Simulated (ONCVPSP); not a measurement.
# Ruthenium: generating and testing an ONCV potential

Do these settings give a usable potential? It is generated, then checked for transferability, scattering, ghosts and hardness.

Program: ONCVPSP 4.0.1.1 (patched build). Reference atom: PBE, scalar-relativistic, spherical and spin-unpolarised. All values are calculated.

## (1) The atom and the settings

Typed settings, in words:

* element: ruthenium (Ru, Z = 44)
* type: optimised norm-conserving Vanderbilt (ONCV)
* frozen core: [Ar] 3d10
* valence charge: 16
* reference configuration: 4s2 4p6 4d7 5s1
* partial waves: 4s+5s: rc 1.40 bohr, ncon 3, nbas 6, qcut 5.3 1/bohr, 2 projectors; 4p: rc 1.65 bohr, ncon 4, nbas 9, qcut 4.9 1/bohr, 2 projectors, debl 2.7 Ha; 4d: rc 1.60 bohr, ncon 4, nbas 7, qcut 4.4 1/bohr, 1 projector
* local potential: polynomial inside 1.35 bohr (lpopt 3, dvloc0 0 Ha)
* core correction: Teter function, fcfact 4.25, rcfact 1

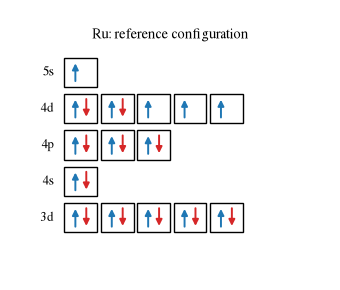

The outer shells as boxes. The arrows follow Hund's rule for the drawing; the calculation itself is spin-unpolarised.

An earlier all-electron run gives the scale for the radii.

All-electron outer shells of the reference configuration (PBE, scalar-relativistic, ld1.x):

```csv
shell,level (eV),outermost node (bohr),outermost maximum (bohr)
3d,-273.12,–,0.30
4s,-76.37,0.48,0.92
4p,-46.42,0.49,0.98
4d,-5.20,0.48,1.21
5s,-4.24,1.24,2.73
5p,-0.91,1.41,3.97
```

## (2) Generating the potential

Ru.dat

```
# ATOM AND REFERENCE CONFIGURATION
# atsym  z   nc   nv     iexc    psfile
  Ru 44.00    6    4        4      upf
#
#   n    l    f
    1    0    2.00
    2    0    2.00
    2    1    6.00
    3    0    2.00
    3    1    6.00
    3    2   10.00
    4    0    2.00
    4    1    6.00
    4    2    7.00
    5    0    1.00
#
# PSEUDOPOTENTIAL AND OPTIMIZATION
# lmax
    2
#
#   l,   rc,      ep,       ncon, nbas, qcut
    0    1.40    0.00    3    6    5.30
    1    1.65    0.00    4    9    4.90
    2    1.60    0.00    4    7    4.40
#
# LOCAL POTENTIAL
# lloc, lpopt,  rc(5),   dvloc0
    4    3    1.35    0.00
#
# VANDERBILT-KLEINMAN-BYLANDER PROJECTORs
# l, nproj, debl
    0    2    2.20
    1    2    2.70
    2    1    2.80
#
# MODEL CORE CHARGE
# icmod, fcfact, rcfact
    3    4.25    1.00
#
# LOG DERIVATIVE ANALYSIS
# epsh1, epsh2, depsh
   -4.00    5.00    0.02
#
# OUTPUT GRID
# rlmax, drl
    6.00    0.01
#
# TEST CONFIGURATIONS
# ncnf
    4
# nvcnf
#   n    l    f
    4
    4    0    2.00
    4    1    6.00
    4    2    7.00
    5    0    0.00
#
    4
    4    0    2.00
    4    1    6.00
    4    2    6.00
    5    0    0.00
#
    4
    4    0    2.00
    4    1    6.00
    4    2    5.00
    5    0    0.00
#
    4
    4    0    2.00
    4    1    6.00
    4    2    6.00
    5    0    2.00
#
```

Run with:

```
oncvpsp.x < Ru.dat > Ru.out
```

What the program wrote to Ru.out (without the consistency checks and plot data):

```text
ONCVPSP  (Optimized Norm-Conservinng Vanderbilt PSeudopotential)
scalar-relativistic version 4.0.1.1, modified

#   n    l    f        energy (Ha)
    1    0    2.00    -8.0619226E+02
    2    0    2.00    -1.1591338E+02
    2    1    6.00    -1.0381142E+02
    3    0    2.00    -2.0412248E+01
    3    1    6.00    -1.6435177E+01
    3    2   10.00    -1.0036845E+01
    4    0    2.00    -2.8065926E+00
    4    1    6.00    -1.7057633E+00
    4    2    7.00    -1.9118430E-01
    5    0    1.00    -1.5580714E-01

Reference configufation results
  iterations    32
  all-electron total energy (Ha)   -4.53075259D+03

Begin loop to  construct optimized pseudo wave functions
and semi-local pseudopoentials for all angular momenta

Calculating optimized projector #   1

 for l=   0

    Fraction of norm inside rc  0.866198
    Optimizing pswf for qcut=   5.31 a_B^-1,  ecut=  14.09 Ha
    Residual kinetic energy error=  4.04D-03 Ha

    Energy error per electron        Cutoff
         Ha          eV             Ha
         0.01000     0.27211       11.37
         0.00100     0.02721       41.59
         0.00010     0.00272       75.11

Calculating optimized projector #   2

 for l=   0

    Fraction of norm inside rc  0.033849
    Optimizing pswf for qcut=   5.31 a_B^-1,  ecut=  14.09 Ha
    Residual kinetic energy error=  1.25D-03 Ha

    Energy error per electron        Cutoff
         Ha          eV             Ha
         0.01000     0.27211        4.65
         0.00100     0.02721       14.65
         0.00010     0.00272       34.98
         0.00001     0.00027       59.08

   Wellstate for l =  1  n =  6
     eigenvalue =   0.9942
     asymptotic potential =   1.4942
     half-point radius =  4.6181

Calculating optimized projector #   1

 for l=   1

    Fraction of norm inside rc  0.892553
    Optimizing pswf for qcut=   4.90 a_B^-1,  ecut=  11.99 Ha
    Residual kinetic energy error=  3.60D-03 Ha

    Energy error per electron        Cutoff
         Ha          eV             Ha
         0.01000     0.27211       10.70
         0.00100     0.02721       19.23
         0.00010     0.00272       84.00
         0.00001     0.00027      101.52

Calculating optimized projector #   2

 for l=   1

    Fraction of norm inside rc  0.057903
    Optimizing pswf for qcut=   4.90 a_B^-1,  ecut=  11.99 Ha
    Residual kinetic energy error=  1.50D-03 Ha

    Energy error per electron        Cutoff
         Ha          eV             Ha
         0.01000     0.27211        9.39
         0.00100     0.02721       12.54
         0.00010     0.00272       22.87
         0.00001     0.00027       78.74

Calculating optimized projector #   1

 for l=   2

    Fraction of norm inside rc  0.544081
    Optimizing pswf for qcut=   4.39 a_B^-1,  ecut=   9.65 Ha
    Residual kinetic energy error=  1.40D-01 Ha

    Energy error per electron        Cutoff
         Ha          eV             Ha
         0.01000     0.27211       33.65
         0.00100     0.02721       63.20
         0.00010     0.00272       73.08
         0.00001     0.00027      100.77

Construct Vanderbilt / Kleinmman-Bylander projectors

B matrix Hermiticity error, ll=   0
   1   2    2.6630E-04

  Orthonormal projector coefficients  8.7302E+00  2.4371E+00

B matrix Hermiticity error, ll=   1
   1   2   -2.7205E-04

  Orthonormal projector coefficients  4.0386E+00  1.3234E+00

Model core correction analysis
  based on d2Exc/dn_idn_j

d2excae - all-electron derivatives

   -3.432838D-02   -3.043987D-02   -1.681347D-02   -1.692203D-03
   -3.044007D-02   -2.844937D-02   -1.794185D-02   -2.106975D-03
   -1.681371D-02   -1.794198D-02   -1.806087D-02   -9.294950D-03
   -1.692071D-03   -2.106548D-03   -9.292989D-03   -2.801148D-02

d2excps - pseudofunction derivatives with no core correction

   -4.479241D-02   -3.344232D-02   -1.663618D-02   -2.668487D-03
   -3.344340D-02   -3.112614D-02   -1.876757D-02   -2.378087D-03
   -1.663629D-02   -1.876772D-02   -1.891860D-02   -9.262049D-03
   -2.669306D-03   -2.377687D-03   -9.260088D-03   -2.808642D-02

rms 2nd derivative error    2.946617E-03

rmatch, rhocmatch    0.6976   14.8528

Teter function model core charge with specified parameters

d2excps - pseudofunction derivatives with core correction

   -3.607323D-02   -3.140463D-02   -1.643098D-02   -1.946128D-03
   -3.140483D-02   -3.031480D-02   -1.869261D-02   -2.216498D-03
   -1.643121D-02   -1.869277D-02   -1.893964D-02   -9.243771D-03
   -1.946024D-03   -2.216089D-03   -9.241809D-03   -2.802645D-02

rms 2nd derivative error    8.191637E-04

Pseudoatom total energy  -94.682760

Diagnostic tests using Vanderbilt-Kleinman-Bylander pseudopotentials
  1 or more projectors used as specified by nproj input data

   l    rcore       rmatch      e in        delta e   norm test  slope test

   0   1.4046222   1.4472696  -2.8065926   0.0001565   1.0002049   1.0002622
   0   1.4046222   1.4472696  -0.1558071   0.0000029   1.0000257   1.0000540

   1   1.6508401   1.7009632  -1.7057633   0.0000023   1.0001121   1.0001209
   1   1.6508401   1.7009632   0.9942367   0.0000484   1.0003291   1.0003291

   2   1.6021941   1.6508401  -0.1911843  -0.0000003   1.0000011   1.0000076

 Testing for bound ghosts
   n   l    E NL Schr. Eq   E Basis Diag.   E Cutoff

   1   0       -2.806436       -2.806417     64.73
   2   0       -0.155804        0.006673     64.73

   2   1       -1.705761       -1.705753    145.47

   3   2       -0.191185       -0.184218     71.57

 Testing for highly-localized positive-energy ghosts
       l    <radius>/rc     E Basis Diag.   E Cutoff

Test configuration 0

   n   l     f        eae           eps        diff
   1   0  2.0000 -806.19226258
   2   0  2.0000 -115.91337527
   2   1  6.0000 -103.81142209
   3   0  2.0000  -20.41224764
   3   1  6.0000  -16.43517702
   3   2 10.0000  -10.03684495
   4   0  2.0000   -2.80659264   -2.80643617    1.56D-04
   4   1  6.0000   -1.70576332   -1.70576100    2.32D-06
   4   2  7.0000   -0.19118430   -0.19118459   -2.91D-07
   5   0  1.0000   -0.15580714   -0.15580429    2.86D-06

    Total energies and differences
      AE_ref= -4.53075259D+03  AE_tst= -4.53075259D+03  dif=  0.00D+00
      PS_ref= -9.46827595D+01  PS_tst= -9.46827595D+01  dif= -6.11D-13
      PSP excitation error=  6.11D-13

Test configuration 1

   n   l     f        eae           eps        diff
   1   0  2.0000 -806.46376883
   2   0  2.0000 -116.18083304
   2   1  6.0000 -104.07911963
   3   0  2.0000  -20.68091432
   3   1  6.0000  -16.70382927
   3   2 10.0000  -10.30517050
   4   0  2.0000   -3.07860716   -3.08004302   -1.44D-03
   4   1  6.0000   -1.97905601   -1.97968861   -6.33D-04
   4   2  7.0000   -0.46095259   -0.46092694    2.57D-05

    Total energies and differences
      AE_ref= -4.53075259D+03  AE_tst= -4.53048460D+03  dif=  2.68D-01
      PS_ref= -9.46827595D+01  PS_tst= -9.44146753D+01  dif=  2.68D-01
      PSP excitation error= -9.09D-05

Test configuration 2

   n   l     f        eae           eps        diff
   1   0  2.0000 -806.94069381
   2   0  2.0000 -116.66201928
   2   1  6.0000 -104.56000089
   3   0  2.0000  -21.15985756
   3   1  6.0000  -17.18277160
   3   2 10.0000  -10.78457442
   4   0  2.0000   -3.54654378   -3.54737794   -8.34D-04
   4   1  6.0000   -2.44066224   -2.44119194   -5.30D-04
   4   2  6.0000   -0.88700655   -0.88710953   -1.03D-04

    Total energies and differences
      AE_ref= -4.53075259D+03  AE_tst= -4.52981626D+03  dif=  9.36D-01
      PS_ref= -9.46827595D+01  PS_tst= -9.37462654D+01  dif=  9.36D-01
      PSP excitation error= -1.62D-04

Test configuration 3

   n   l     f        eae           eps        diff
   1   0  2.0000 -807.49912553
   2   0  2.0000 -117.22678289
   2   1  6.0000 -105.12440761
   3   0  2.0000  -21.71866251
   3   1  6.0000  -17.74156215
   3   2 10.0000  -11.34428134
   4   0  2.0000   -4.08196066   -4.08166822    2.92D-04
   4   1  6.0000   -2.96656351   -2.96650814    5.54D-05
   4   2  5.0000   -1.37266426   -1.37237311    2.91D-04

    Total energies and differences
      AE_ref= -4.53075259D+03  AE_tst= -4.52869090D+03  dif=  2.06D+00
      PS_ref= -9.46827595D+01  PS_tst= -9.26208529D+01  dif=  2.06D+00
      PSP excitation error= -2.16D-04

Test configuration 4

   n   l     f        eae           eps        diff
   1   0  2.0000 -806.31864601
   2   0  2.0000 -116.04783589
   2   1  6.0000 -103.94534421
   3   0  2.0000  -20.54440446
   3   1  6.0000  -16.56735604
   3   2 10.0000  -10.16968647
   4   0  2.0000   -2.92914319   -2.92651818    2.63D-03
   4   1  6.0000   -1.82267168   -1.82183549    8.36D-04
   4   2  6.0000   -0.28187328   -0.28208131   -2.08D-04
   5   0  2.0000   -0.19065133   -0.19056971    8.16D-05

    Total energies and differences
      AE_ref= -4.53075259D+03  AE_tst= -4.53069010D+03  dif=  6.25D-02
      PS_ref= -9.46827595D+01  PS_tst= -9.46201863D+01  dif=  6.26D-02
      PSP excitation error= -8.30D-05
```

Run time: 6.9 s. Hardware: 1 thread of Intel Xeon Platinum 8259CL at 2.50GHz, shared host.

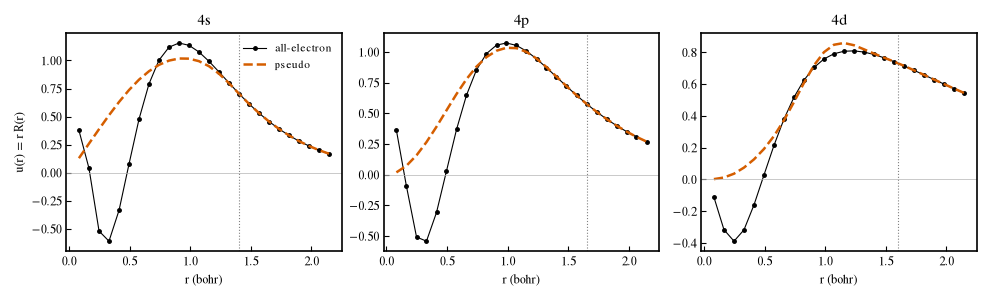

All-electron and pseudo partial waves (4s, 4p, 4d), with the matching radii dotted. The curves join 26 sampled radii, too few to resolve the innermost nodes.

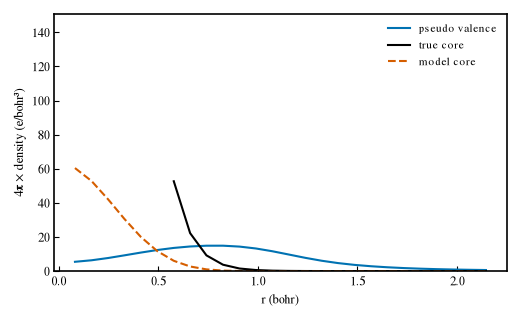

Valence density, true core and model core. The true core is left out near the nucleus, where the program caps it.

## (3) Transferability, from the output's test configurations

The tests as a table, with energies relative to 4s2 4p6 4d7 5s1.

| valence configuration | charge | ΔE all-electron (eV) | error AE − PS (meV) |
| --- | --- | --- | --- |
| 4s2 4p6 4d7 5s0 | +1 | 7.292 | -2.5 |
| 4s2 4p6 4d6 5s0 | +2 | 25.479 | -4.4 |
| 4s2 4p6 4d5 5s0 | +3 | 56.101 | -5.9 |
| 4s2 4p6 4d6 5s2 | 0 | 1.700 | -2.3 |

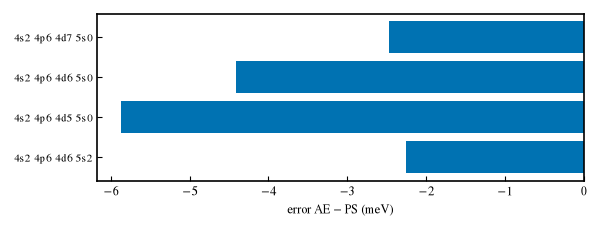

Error of the potential in each test configuration.

## (4) Logarithmic derivatives

Taken from the files of the generation run. The phase is arctan(r·R′/R) of the radial function R, unwrapped, with energies in Ha. A pole is an energy at which the radial function vanishes at the test radius. The pseudo phase is shifted by a multiple of π to meet the all-electron one at the reference energy. Levels narrower than the energy grid can be missing from the poles. The last column is the largest difference on the grid between −0.5 and +0.5 Ha.

```tsv
channel	radius (bohr)	reference (Ha)	poles AE	poles PS	window around the reference with phases within 0.05 rad (Ha)	largest difference near zero (rad)
s	1.42	-0.16	-1.59	-1.59	the whole range	0.000
p	1.67	-1.71	-1.05	-1.05	the whole range	0.000
d	1.62	-0.19	1.25	1.29	below 3.1	0.001
```

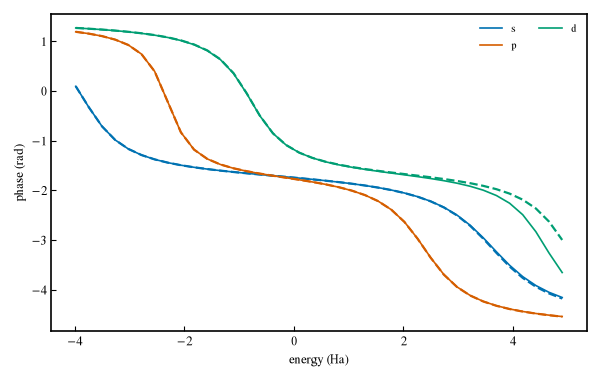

Phases by channel: all-electron solid, pseudo dashed.

## (5) Plane-wave cutoff and ghosts

From the same output: the cutoffs (Ha) at which the residual kinetic energy of the hardest occupied pseudo-wave falls to 1 and 0.1 mHa per electron are 63 Ha and 84 Ha.

The program's own ghost test: no bound ghost flagged; no localised positive-energy state flagged.

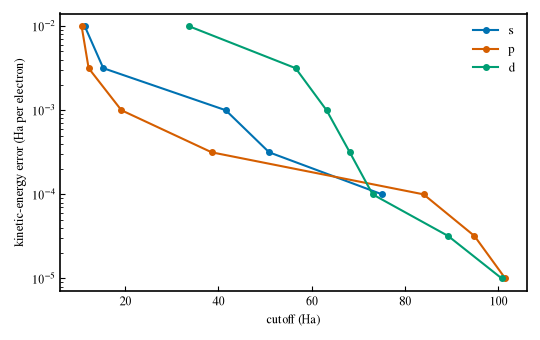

Convergence profile of the first projector's wave in each channel.

## (6) What came out

```
                                                quantity                          value
  cutoffs for 1 and 0.1 mHa per electron, occupied waves                63 Ha and 84 Ha
                                            bound ghosts                     none found
                                          GHOST(+) flags             none at low energy
                            largest test error (AE − PS)  -5.9 meV, for 4s2 4p6 4d5 5s0
largest phase difference near zero energy, channels read                      0.001 rad
 rms error of d²Exc/dn², without and with the model core              2.95 and 0.82 mHa
```

**Reading.** The worst unpolarised test, 4s2 4p6 4d5 5s0, is off by 5.9 meV on 56.1 eV; by total energies transferability rates as good. By its cutoff, 63 Ha for the looser tolerance, it is hard. At the looser tolerance the 4d wave is the slowest; 4s needs 42 Ha. It is free of bound ghosts as far as tested. Near zero energy the phases of the channels with partial waves agree within 0.001 rad.
